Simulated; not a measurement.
# BrGaH$_{2}$O$_{2}$ (SMILES [OH][Ga]([OH])[Br]): what the fields show

```
atom    x (Å)    y (Å)   z (Å)
  Br  -4.2216   0.9200  1.4168
  Ga  -2.6335  -0.6946  1.5450
   O  -3.0656  -2.2754  2.2054
   O  -0.9693  -0.4169  1.0007
   H  -2.3223  -2.8892  2.2139
   H  -0.8088   0.4674  0.6545
```

Geometry: PBE0-D4/def2-SVP.

The calculation used isolated molecule in a Gaussian basis; Kohn-Sham density functional theory, functional PBE0.

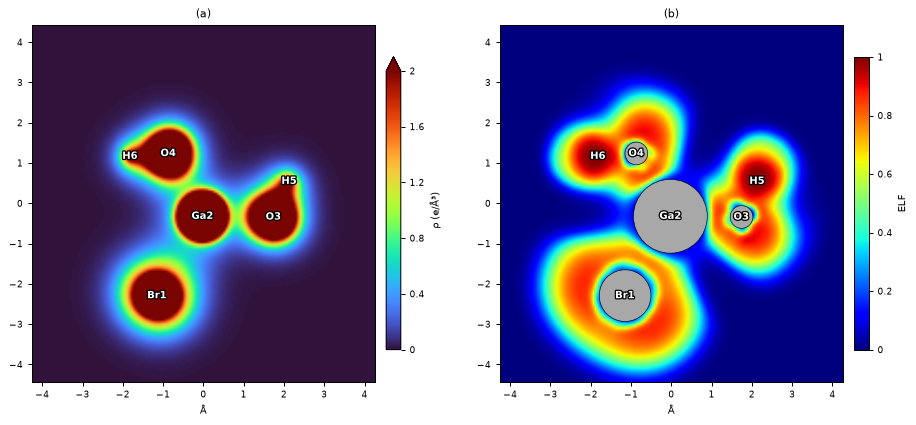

Figure 1. (a) electron density; (b) electron localisation function on the molecular plane. Grey discs cover the atomic cores in the ELF map.

> Describe what can be read from this map.

The section cuts through Br, Ga, O and H sites.
Ga–O (1.77 Å): the density is about 0.97 e/Å³ at the midpoint; the ELF peaks at about 0.85 in the valence shell of O, 0.6 Å from its nucleus, and is about 0.25 at the midpoint.
Ga–Br (2.27 Å): the density is about 0.68 e/Å³ at the midpoint; the ELF peaks at about 0.75 in the valence shell of Br, 1.0 Å from its nucleus, and is about 0.65 at the midpoint.
O–H (0.96 Å): ρ at the midpoint is about 3.8 e/Å³; the ELF climbs to about 1 towards the hydrogen, as it does in any bond to H: a covalent bond by its length.
The ELF also peaks beside Br1, O3 and O4, away from the bonds: lone-pair regions.

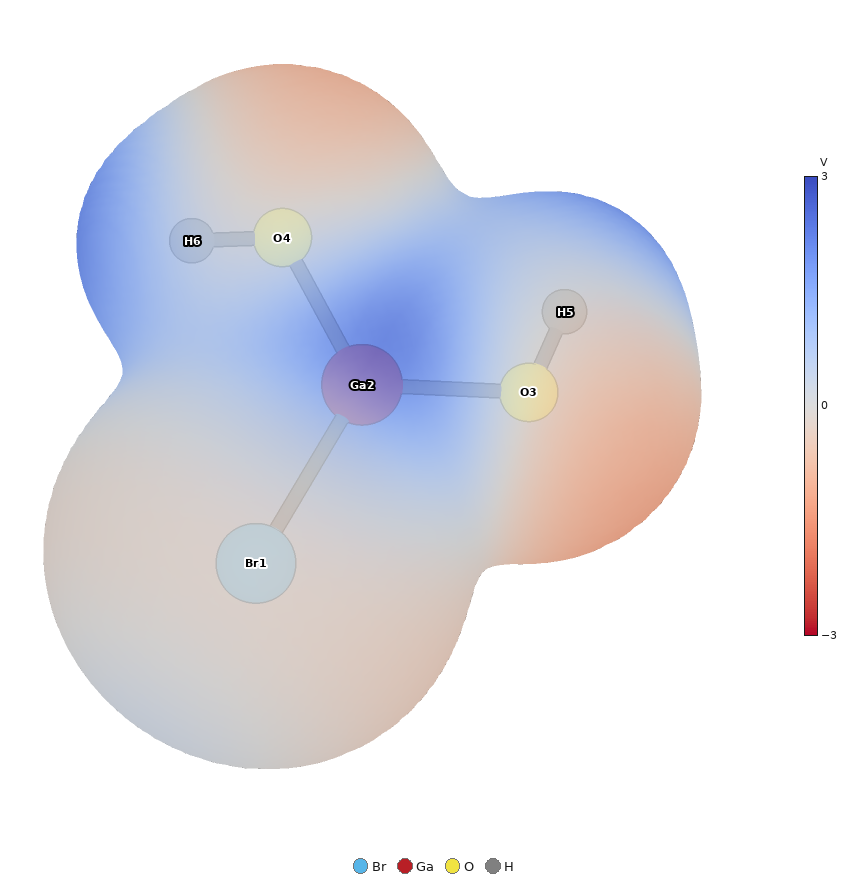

Figure 2. The electrostatic potential painted on the density surface at 0.001 e/bohr³, seen at a tilt; the colour scale runs from red (negative) to blue (positive).

> Where is the surface potential most negative and most positive?

The most negative region (about −1.2 V, or −28 kcal/mol for a unit charge) lies over O3, the most positive (about +2.2 V, or +51 kcal/mol for a unit charge) over Ga2. Br1 shows a σ-hole: about +0.2 V at the tip opposite its bond, against about −0.2 V on its flanks. O3 is a likely acceptor of a hydrogen bond.

> How polar is the molecule by this calculation?

Its dipole moment is 1.42 D.

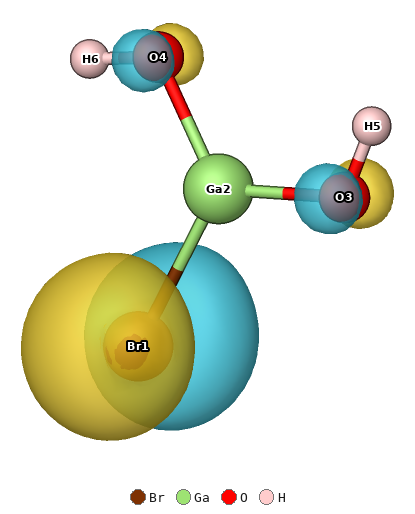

Figure 3. The HOMO−1 at ±0.15 Å⁻³ᐟ² (yellow and cyan are the two phases), seen at a tilt.

> Describe this orbital and give its energy.

It lies mainly on Br1 (about 85 %) and Ga2 (about 5 %); it changes sign across the molecular plane (π type). Its energy is −8.87 eV.

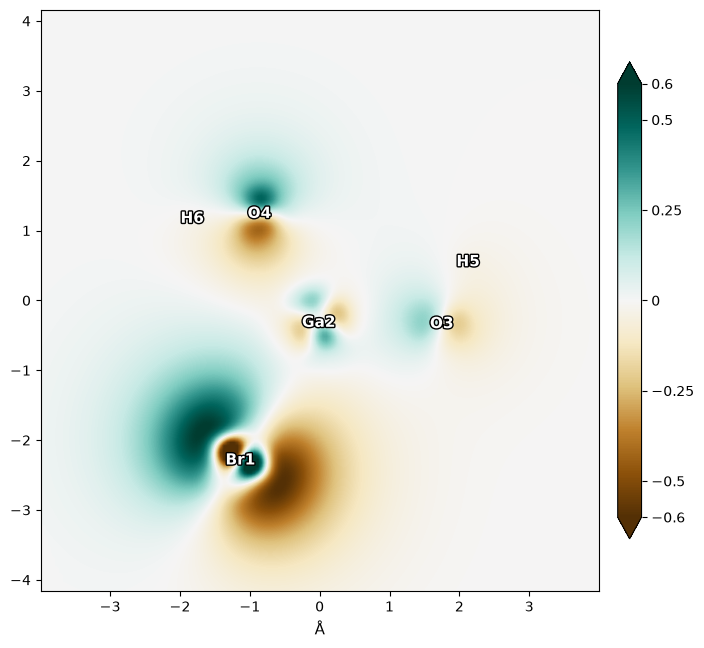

Figure 4. The HOMO on the molecular plane (values in Å⁻³ᐟ²; the overall sign is arbitrary).

> Where does this orbital lie, and at what energy?

Its weight (Hirshfeld) is mainly on Br1 (about 85 %) and Ga2 (about 5 %); it is symmetric in the molecular plane (an in-plane orbital: σ, lone-pair or in-plane π type); largely a lone pair of Br1. Its energy is −8.76 eV.

Time and hardware: the run behind this (6 atoms in its input) took 11 s (wall time) on 2 threads of Arm Neoverse V1. The command was `dft run input.yaml --threads 2 --pin off --max-ram 5220MiB --events-out events.jsonl --progress --plain --runs-dir runs`. The host was shared, so the time is rough. The program was a development build.
